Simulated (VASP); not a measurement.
# A VASP study of CaMoO4 (powellite) (optB86b-vdW): structure first, properties next, part 3 of 6

How well does optB86b-vdW reproduce what experiment finds for CaMoO4 (powellite)? The cell is relaxed first, and properties follow on it. The start is a cell from a database of measured crystal structures.

VASP 6.6.1, plane waves and PAW; the level of theory is named at each step.

So far. Step 2 (Relaxing cell and atoms (optB86b-vdW)): It ends with a largest force of 0.006 eV/Å and a pressure of 0.05 GPa. The volume lies -0.2 % from that of the database's start, which holds the thermal and zero-point expansion of its experiment. Step 3 (Density, ELF and potential (optB86b-vdW)): In this run the pressure is 0.05 GPa, small enough to go on. The relaxed cell has a = 5.230, c = 11.378 Å (conventional setting).

### 4. Band structure (optB86b-vdW)

Level of this step: optB86b-vdW; plane waves and PAW (Ca_sv, Mo_sv, O) (VASP).

Levels along the symmetry lines show where the bands peak and cross; KPOINTS_OPT computes them in the converged potential.

The input, INCAR:

```
SYSTEM = CaMoO4
PREC = Accurate
ENCUT = 520
EDIFF = 1E-06
NELM = 100
ISMEAR = 0
SIGMA = 0.05
LREAL = .FALSE.
ALGO = Normal
GGA = MK
AGGAC = 0
LUSE_VDW = .TRUE.
PARAM1 = 0.1234
PARAM2 = 1
LASPH = .TRUE.
NBANDS = 76
LORBIT = 11
LWAVE = .FALSE.
LCHARG = .FALSE.
KPAR = 8
```

The input, POSCAR:

```
CaMoO4
1.0
   -5.2301468654      0.0000000086      0.0000000000
    0.0000000086      5.2301468654      0.0000000000
    2.6150734284     -2.6150734370     -5.6891404778
Ca Mo O
2 2 8
Direct
    0.7500000000      0.2500000000      0.5000000000
    0.0000000000      0.0000000000      0.0000000000
    0.2500000000      0.7500000000      0.5000000000
    0.5000000000      0.5000000000      0.0000000000
    0.0128795633      0.9081508655      0.3292193516
    0.6581508655      0.5663397883      0.8292193516
    0.3163397883      0.4210684861      0.3292193516
    0.1710684861      0.2628795633      0.8292193516
    0.7371204367      0.3418491345      0.1707806484
    0.0918491345      0.6836602117      0.6707806484
    0.4336602117      0.8289315139      0.1707806484
    0.5789315139      0.9871204367      0.6707806484
```

The input, KPOINTS:

```
Automatic mesh
0
Gamma
6 6 6
0 0 0
```

The input, KPOINTS_OPT:

```
Line mode
12
Line-mode
Reciprocal
  0.00000000   0.00000000   0.00000000 GAMMA
 -0.50000000   0.50000000   0.00000000 X

 -0.50000000   0.50000000   0.00000000 X
 -0.39435609   0.60564391  -0.10564391 Y

 -0.39435609   0.60564391  -0.10564391 Y
  0.00000000   0.60564391  -0.30282195 S

  0.00000000   0.60564391  -0.30282195 S
  0.00000000   0.00000000   0.00000000 GAMMA

  0.00000000   0.00000000   0.00000000 GAMMA
  0.00000000   0.00000000   0.50000000 Z

  0.00000000   0.00000000   0.50000000 Z
  0.00000000   0.39435609   0.30282195 S1

  0.00000000   0.39435609   0.30282195 S1
  0.00000000   0.50000000   0.00000000 N

  0.00000000   0.50000000   0.00000000 N
 -0.50000000   0.50000000   0.25000000 P

 -0.50000000   0.50000000   0.25000000 P
 -0.39435609   0.39435609   0.50000000 Y1

 -0.39435609   0.39435609   0.50000000 Y1
  0.00000000   0.00000000   0.50000000 Z

 -0.50000000   0.50000000   0.00000000 X
 -0.50000000   0.50000000   0.25000000 P
```

Potentials, in the order of the species: Ca_sv, Mo_sv and O (PBE family, release 64).

Launch:

```console
$ mpirun -np 8 vasp_std
```

Log:

```text
[banner, memory and clock lines left out]
running    8 mpi-ranks, on    1 nodes
 distrk:  each k-point on    1 cores,    8 groups
 distr:  one band on    1 cores,    1 groups

 POSCAR found type information on POSCAR CaMoO
 POSCAR found :  3 types and      12 ions
 [... a notice as in an earlier step ...]

 [... a notice as in an earlier step ...]

 [... a notice as in an earlier step ...]

 LDA part: xc-table for (Slater+PW92), standard interpolation
 POSCAR, INCAR and KPOINTS ok, starting setup
 FFT: planning ... GRIDC
 FFT: planning ... GRID_SOFT
 FFT: planning ... GRID
 WAVECAR not read
 entering main loop
       N       E                     dE             d eps       ncg     rms          rms(c)
DAV:   1     0.100807738232E+04    0.10081E+04   -0.52410E+04  5472   0.128E+03
DAV:   2    -0.252085607106E+02   -0.10333E+04   -0.97409E+03  6020   0.390E+02
DAV:   3    -0.956119834556E+02   -0.70403E+02   -0.69549E+02  6704   0.107E+02
DAV:   4    -0.974401010198E+02   -0.18281E+01   -0.18148E+01  8272   0.137E+01
DAV:   5    -0.974798697640E+02   -0.39769E-01   -0.39753E-01  6860   0.190E+00    0.857E+01
DAV:   6    -0.771904876857E+02    0.20289E+02   -0.78747E+01  5704   0.456E+01    0.165E+01
DAV:   7    -0.747808273651E+02    0.24097E+01   -0.21328E+01  5688   0.241E+01    0.213E+01
DAV:   8    -0.738092265526E+02    0.97160E+00   -0.18610E+00  6040   0.757E+00    0.377E+00
DAV:   9    -0.738230452174E+02   -0.13819E-01   -0.99223E-02  6140   0.146E+00    0.124E+00
DAV:  10    -0.738164101662E+02    0.66351E-02   -0.29257E-02  6112   0.109E+00    0.554E-01
DAV:  11    -0.738154763954E+02    0.93377E-03   -0.54009E-03  6384   0.358E-01    0.119E-01
DAV:  12    -0.738156926764E+02   -0.21628E-03   -0.60488E-04  6420   0.117E-01    0.469E-02
DAV:  13    -0.738156864574E+02    0.62190E-05   -0.11700E-04  6336   0.529E-02    0.431E-02
DAV:  14    -0.738156834190E+02    0.30384E-05   -0.11751E-05  6168   0.174E-02    0.133E-02
DAV:  15    -0.738156839162E+02   -0.49721E-06   -0.35051E-06  4864   0.798E-03
   1 F= -.73815684E+02 E0= -.73815684E+02  d E =-.103856E-14
 Start KPOINTS_OPT (optional k-point list driver)
k-point batch [1-36\132]
       N       E                     dE             ncg
DAV:   1    -0.415581267898E+04   -0.79483E+05     5504
DAV:   2    -0.400434999949E+05   -0.35888E+05     6036
DAV:   3    -0.423700447198E+05   -0.23265E+04     6780
DAV:   4    -0.424366023625E+05   -0.66558E+02     8312
DAV:   5    -0.424375663169E+05   -0.96395E+00     6576
DAV:   6    -0.424375848090E+05   -0.18492E-01     7520
DAV:   7    -0.424375850791E+05   -0.27010E-03     6608
DAV:   8    -0.424375850848E+05   -0.56983E-05     5440
DAV:   9    -0.424375850851E+05   -0.26599E-06     3724
[...]
k-point batch [109-132\132]
       N       E                     dE             ncg
DAV:   1     0.286740907248E+05   -0.57221E+05     3656
DAV:   2     0.466770623358E+04   -0.24006E+05     3988
DAV:   3     0.309188806221E+04   -0.15758E+04     4512
DAV:   4     0.304810140389E+04   -0.43787E+02     5360
DAV:   5     0.304742430502E+04   -0.67710E+00     4464
DAV:   6     0.304741320839E+04   -0.11097E-01     4896
DAV:   7     0.304741301421E+04   -0.19418E-03     4384
DAV:   8     0.304741301063E+04   -0.35747E-05     3564
DAV:   9     0.304741301042E+04   -0.21265E-06     2460
```

The job ended after 6.9 min (8 MPI ranks of AMD EPYC 7R43, shared host; peak memory 7.1 GiB).

OUTCAR, selected parts (step 4):

```text
 Found     36 irreducible k-points:

   k-points           NKPTS =     36   k-points in BZ     NKDIM =     36   number of bands    NBANDS=     76

   NELECT =      96.0000    total number of electrons

 E-fermi :   2.6344

 k-point     1 :       0.0000    0.0000    0.0000
  band No.  band energies     occupation
    ...
     44       1.2418      2.00000
     45       1.7193      2.00000
     46       2.0525      2.00000
     47       2.3779      2.00000
     48       2.3779      2.00000
     49       5.6938      0.00000
     50       6.1155      0.00000
     51       6.4123      0.00000
     52       6.4533      0.00000
     53       7.8605      0.00000
    ...

 k-point     2 :       0.1667    0.0000    0.0000
  band No.  band energies     occupation
    ...
     44       1.4483      2.00000
     45       1.6537      2.00000
     46       2.0651      2.00000
     47       2.2827      2.00000
     48       2.2949      2.00000
     49       5.7668      0.00000
     50       6.1478      0.00000
     51       6.3890      0.00000
     52       6.4560      0.00000
     53       7.8370      0.00000
    ...

Total vdW correction in eV:     17.6242284

  Total        0.0376690      0.0376690      0.0748324      0.0000000      0.0000000      0.0000000
  in kB        0.3878109      0.3878109      0.7704170      0.0000000      0.0000000      0.0000000
  external PRESSURE =       0.5153462 kB  Pullay stress =       0.0000000 kB

 POSITION                                       TOTAL-FORCE (eV/Angst)
 -----------------------------------------------------------------------------------
     -2.61507      0.00000     -2.84457         0.000000     -0.000000      0.000000
      0.00000      0.00000      0.00000        -0.000000     -0.000000      0.000000
      0.00000      2.61507     -2.84457        -0.000000     -0.000000      0.000000
     -2.61507      2.61507      0.00000         0.000000     -0.000000      0.000000
      0.79357      3.88883     -1.87298         0.002758      0.004684     -0.000601
     -1.27376      0.79357     -4.71755        -0.004684      0.002758     -0.000601
     -0.79357      1.34132     -1.87298        -0.002758     -0.004684     -0.000601
      1.27376     -0.79357     -4.71755         0.004684     -0.002758     -0.000601
     -3.40864      1.34132     -0.97160        -0.002758     -0.004684      0.000601
      1.27376      1.82150     -3.81617         0.004684     -0.002758      0.000601
     -1.82150      3.88883     -0.97160         0.002758      0.004684      0.000601
     -1.27376      3.40864     -3.81617        -0.004684      0.002758      0.000601
 -----------------------------------------------------------------------------------
    total drift:                               -0.000000     -0.000000     -0.000000

  FREE ENERGIE OF THE ION-ELECTRON SYSTEM (eV)
  ---------------------------------------------------
  free  energy   TOTEN  =       -73.8156839162 eV

  energy  without entropy=      -73.8156839162  energy(sigma->0) =      -73.81568392

Total vdW correction in eV:     17.6241797

 total charge
# of ion       s       p       d       tot
------------------------------------------
    1        2.021   5.863   0.218   8.102
    2        2.021   5.863   0.218   8.102
    3        2.449   6.343   3.972  12.764
    4        2.449   6.343   3.972  12.764
    5        1.576   3.453   0.000   5.029
    6        1.576   3.453   0.000   5.029
    7        1.576   3.453   0.000   5.029
    8        1.576   3.453   0.000   5.029
    9        1.576   3.453   0.000   5.029
   10        1.576   3.453   0.000   5.029
   11        1.576   3.453   0.000   5.029
   12        1.576   3.453   0.000   5.029
--------------------------------------------------
tot         21.547  52.036   8.380  81.963

[... 8 parts as in an earlier step ...]

[... 5 further parts left out ...]
```

Spin-orbit coupling is off here; it would split degenerate levels. The cell is typed on its shortest vectors, so the axes of tensors and the coordinates of k-points follow the printed cell and not the standard setting.

This step gave:

```
electronic cycles                 : 15
bands                             : 76
Fermi energy                      : 2.634 eV
pressure                          : 0.05153 GPa
least gap on mesh and path        : 3.316 eV
least direct gap on mesh and path : 3.316 eV
```

Electronic bands along the path, in eV, zero at the valence-band top; v1 is the highest filled band, c1 the lowest empty one:

| point | v4 | v3 | v2 | v1 | c1 | c2 | c3 | c4 |
| --- | --- | --- | --- | --- | --- | --- | --- | --- |
| Γ | -0.66 | -0.33 | 0.00 | 0.00 | 3.32 | 3.74 | 4.03 | 4.08 |
| X | -0.57 | -0.57 | -0.45 | -0.45 | 3.60 | 3.60 | 4.11 | 4.11 |
| Y | -0.63 | -0.54 | -0.40 | -0.33 | 3.57 | 3.70 | 4.05 | 4.08 |
| S | -0.58 | -0.45 | -0.31 | -0.14 | 3.70 | 3.74 | 3.90 | 3.98 |
| Γ | -0.66 | -0.33 | 0.00 | 0.00 | 3.32 | 3.74 | 4.03 | 4.08 |
| Z | -0.43 | -0.43 | -0.06 | -0.06 | 3.53 | 3.53 | 3.80 | 3.80 |
| S1 | -0.58 | -0.45 | -0.31 | -0.14 | 3.70 | 3.74 | 3.90 | 3.98 |
| N | -0.61 | -0.54 | -0.32 | -0.26 | 3.67 | 3.82 | 3.90 | 4.10 |
| P | -0.56 | -0.56 | -0.48 | -0.48 | 3.60 | 3.60 | 4.12 | 4.12 |
| Y1 | -0.63 | -0.54 | -0.40 | -0.33 | 3.57 | 3.70 | 4.05 | 4.08 |
| Z | -0.43 | -0.43 | -0.06 | -0.06 | 3.53 | 3.53 | 3.80 | 3.80 |
| jump to X | -0.57 | -0.57 | -0.45 | -0.45 | 3.60 | 3.60 | 4.11 | 4.11 |
| P | -0.56 | -0.56 | -0.48 | -0.48 | 3.60 | 3.60 | 4.12 | 4.12 |

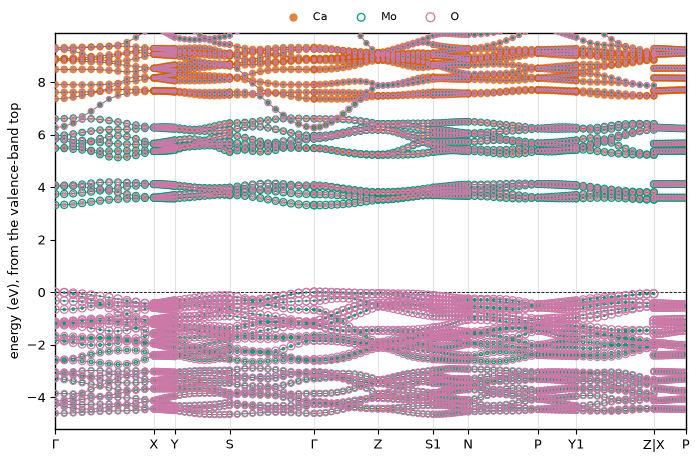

Electronic bands along the path; dots are coloured as in the legend, and their area grows with the weight.

The path finds the gap of the mesh within 0.02 eV, so the mesh comes close to both band edges.

### 5. Total and projected DOS (optB86b-vdW)

Here the states are counted by energy and projected on the atoms. The mesh is finer than in the run before.

Edit INCAR of step 4 so:

```diff
@@ -5,3 +5,3 @@
 NELM = 100
-ISMEAR = 0
+ISMEAR = -5
 SIGMA = 0.05
@@ -20 +20,2 @@
 KPAR = 8
+NEDOS = 2001
```

POSCAR is that of step 4.

The input, KPOINTS:

```
Automatic mesh
0
Gamma
8 8 8
0 0 0
```

Launch:

```console
$ mpirun -np 8 vasp_std
```

Log:

```text
[... set-up lines as in an earlier step ...]
 entering main loop
       N       E                     dE             d eps       ncg     rms          rms(c)
DAV:   1     0.100888981256E+04    0.10089E+04   -0.52479E+04 11864   0.128E+03
DAV:   2    -0.253170083656E+02   -0.10342E+04   -0.97304E+03 13048   0.390E+02
DAV:   3    -0.956054648429E+02   -0.70288E+02   -0.69431E+02 14520   0.106E+02
DAV:   4    -0.974421066859E+02   -0.18366E+01   -0.18231E+01 17792   0.138E+01
DAV:   5    -0.974799270849E+02   -0.37820E-01   -0.37806E-01 14736   0.188E+00    0.857E+01
DAV:   6    -0.771894022574E+02    0.20291E+02   -0.78716E+01 12392   0.456E+01    0.165E+01
DAV:   7    -0.747806671238E+02    0.24087E+01   -0.21331E+01 12328   0.241E+01    0.213E+01
DAV:   8    -0.738091853936E+02    0.97148E+00   -0.18632E+00 13048   0.757E+00    0.377E+00
DAV:   9    -0.738229975545E+02   -0.13812E-01   -0.99325E-02 13304   0.146E+00    0.124E+00
DAV:  10    -0.738163665147E+02    0.66310E-02   -0.29301E-02 13216   0.109E+00    0.554E-01
DAV:  11    -0.738154292013E+02    0.93731E-03   -0.54055E-03 13844   0.358E-01    0.119E-01
DAV:  12    -0.738156457696E+02   -0.21657E-03   -0.60479E-04 13936   0.117E-01    0.468E-02
DAV:  13    -0.738156395159E+02    0.62537E-05   -0.11606E-04 13768   0.528E-02    0.431E-02
DAV:  14    -0.738156364668E+02    0.30490E-05   -0.11671E-05 13272   0.173E-02    0.133E-02
DAV:  15    -0.738156369644E+02   -0.49754E-06   -0.34883E-06 10536   0.795E-03
   1 F= -.73815637E+02 E0= -.73815637E+02  d E =0.000000E+00
```

It took 6.9 min on 8 MPI ranks; peak memory 9.2 GiB.

OUTCAR, selected parts (step 5):

```text
   k-points           NKPTS =     78   k-points in BZ     NKDIM =     78   number of bands    NBANDS=     76

   NELECT =      96.0000    total number of electrons

 E-fermi :   2.4017

 k-point     2 :       0.1250    0.0000    0.0000
  band No.  band energies     occupation
    ...
     44       1.3852      2.00000
     45       1.6716      2.00000
     46       2.0655      2.00000
     47       2.3206      2.00000
     48       2.3291      2.00000
     49       5.7358      0.00000
     50       6.1335      0.00000
     51       6.4144      0.00000
     52       6.4409      0.00000
     53       7.8482      0.00000
    ...

Total vdW correction in eV:     17.6242271

  Total        0.0374080      0.0374080      0.0746323      0.0000000      0.0000000      0.0000000
  in kB        0.3851240      0.3851240      0.7683574      0.0000001      0.0000000      0.0000000
  external PRESSURE =       0.5128684 kB  Pullay stress =       0.0000000 kB

 POSITION                                       TOTAL-FORCE (eV/Angst)
 -----------------------------------------------------------------------------------
     -2.61507      0.00000     -2.84457        -0.000000      0.000000      0.000000
      0.00000      0.00000      0.00000        -0.000000      0.000000      0.000000
      0.00000      2.61507     -2.84457        -0.000000      0.000000      0.000000
     -2.61507      2.61507      0.00000        -0.000000      0.000000      0.000000
      0.79357      3.88883     -1.87298         0.002760      0.004686     -0.000591
     -1.27376      0.79357     -4.71755        -0.004686      0.002760     -0.000591
     -0.79357      1.34132     -1.87298        -0.002760     -0.004686     -0.000591
      1.27376     -0.79357     -4.71755         0.004686     -0.002760     -0.000591
     -3.40864      1.34132     -0.97160        -0.002760     -0.004686      0.000591
      1.27376      1.82150     -3.81617         0.004686     -0.002760      0.000591
     -1.82150      3.88883     -0.97160         0.002760      0.004686      0.000591
     -1.27376      3.40864     -3.81617        -0.004686      0.002760      0.000591
 -----------------------------------------------------------------------------------
    total drift:                               -0.000000     -0.000000     -0.000000

  FREE ENERGIE OF THE ION-ELECTRON SYSTEM (eV)
  ---------------------------------------------------
  free  energy   TOTEN  =       -73.8156369644 eV

  energy  without entropy=      -73.8156369644  energy(sigma->0) =      -73.81563696

Total vdW correction in eV:     17.6241807

[... 10 parts as in an earlier step ...]

[... 6 further parts left out ...]
```

Numbers from this step:

```
irreducible k-points : 78
free energy (TOTEN)  : -73.8156 eV
Fermi energy         : 2.402 eV
pressure             : 0.05129 GPa
```

The density of states has structure finer than the step of the table below, so its rows give means over 1 eV, whole bins alone (the curve runs from -12.0 to 5.62 eV). Peaks (eV: height): total -4.4: 16.7, -1.7: 18.0, -0.6: 16.9, -0.3: 18.2; O p -1.7: 11.1, -0.9: 9.30, -0.6: 11.9, -0.3: 13.2; Mo d 3.6: 6.16, 3.8: 8.54, 4.1: 7.21, 5.4: 6.27; Ca d -1.7: 0.216, 3.5: 0.331, 3.8: 0.352, 5.4: 0.891; Mo p -3.0: 0.134, -1.7: 0.659, -0.3: 0.238, 5.4: 0.585.

States under -12.0 eV and over 5.6 eV are left out. Table of density of states by energy, zero at the valence-band top; means over each step; values in states/eV/cell:

| energy (eV) | total | O p | Mo d | Ca d | Mo p | Mo s | O s |
| --- | --- | --- | --- | --- | --- | --- | --- |
| -6 | 0 | 0 | 0 | 0 | 0 | 0 | 0 |
| -5 | 1.57 | 0.684 | 0.504 | 0.00763 | 0.00184 | 0.00200 | 0.00630 |
| -4 | 11.0 | 4.86 | 3.32 | 0.0719 | 0.0383 | 0.0460 | 0.0759 |
| -3 | 8.99 | 4.46 | 2.43 | 0.0741 | 0.0690 | 0.212 | 0.101 |
| -2 | 10.00 | 6.10 | 0.440 | 0.105 | 0.299 | 0.331 | 0.0746 |
| -1 | 11.0 | 7.38 | 0.185 | 0.126 | 0.147 | 0.0302 | 0.0384 |
| 0 | 5.51 | 3.98 | 0.0522 | 0.0301 | 0.0734 | 0.00997 | 0.0128 |
| 1 | 0 | 0 | 0 | 0 | 0 | 0 | 0 |
| 2 | 0 | 0 | 0 | 0 | 0 | 0 | 0 |
| 3 | 0.496 | 0.0966 | 0.300 | 0.0117 | 4.7e-4 | 0.00166 | 5.4e-4 |
| 4 | 7.52 | 1.85 | 4.31 | 0.155 | 0.0161 | 0.00861 | 0.00885 |
| 5 | 3.08 | 0.525 | 1.41 | 0.198 | 0.139 | 0.00185 | 0.0642 |

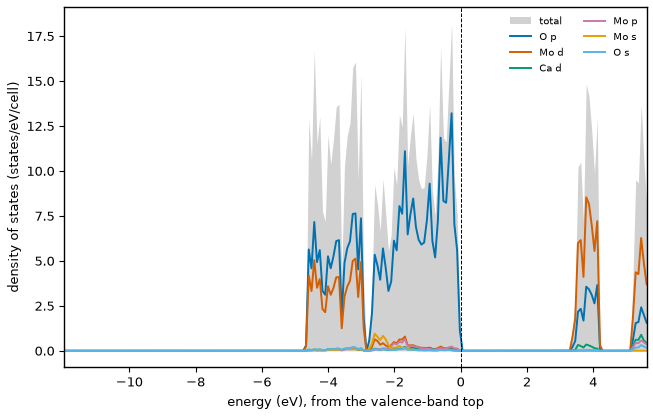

Density of states against energy.

The gap on this mesh is 3.32 eV. In the top eV of the valence band the largest shares in the PAW spheres are O p 71 %. The rest lies in smaller channels or between the spheres.

[end of part 3 of 6]

[Lines on the potential files, build, host, timing and source positions are cut from VASP's logs without a mark.]

[Logs are printed without paths, hosts, clocks, repeated set-up lines and the standing remarks that a program may print on its own settings, such as how far it seeks lower states.]

[Hosts, paths, dates, database ids (printed as entryN), source tags and the programs' standing remarks are cut or masked in the printed files.]

[A measured line is paired with the nearest computed mode of its activity, which favours agreement.]

[In band tables of VASP the shares of atoms and orbitals are scaled to a sum of 1 inside the atoms' spheres.]
